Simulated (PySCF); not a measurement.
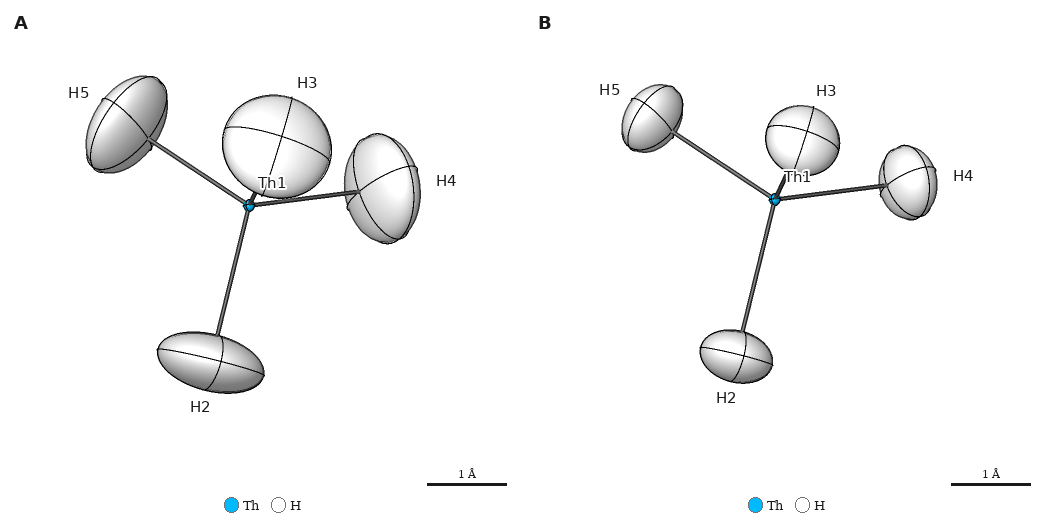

Displacement ellipsoids at the 50 % level, scaled by 2, from the internal vibrations of the free molecule (harmonic, no overall translation or rotation; no half-axis is drawn under 0.075 Å). The species is neutral and a spin singlet. Vibrations computed with RKS-based PBE0, Th Stuttgart RSC 1997 with ECP60, H def2-TZVP; scalar-relativistic core potentials; density fitting (PySCF 2.14.0). One panel is for 298 K, the other for 900 K.

Which panel is for 900 K?

Answer. A.

How much does the mean-square displacement of H4 grow, and why?

Answer. U_eq goes from 0.0194 to 0.0385 Å², a factor of 2.0. Modes below kT (626 cm⁻¹ at 900 K) grow about in proportion to T, and the lowest lies at 477 cm⁻¹; the mean-square amplitude of a mode is its zero-point value times coth(ħω/2kT), which comes close to 1 only above about 3kT.

The search tried a few shapes and spins; others may lie lower.

Run time: the PySCF run behind this (5 atoms in its input) needed 25 s of wall time on 4 threads of Arm Neoverse V1. The host was shared, so the time is rough.
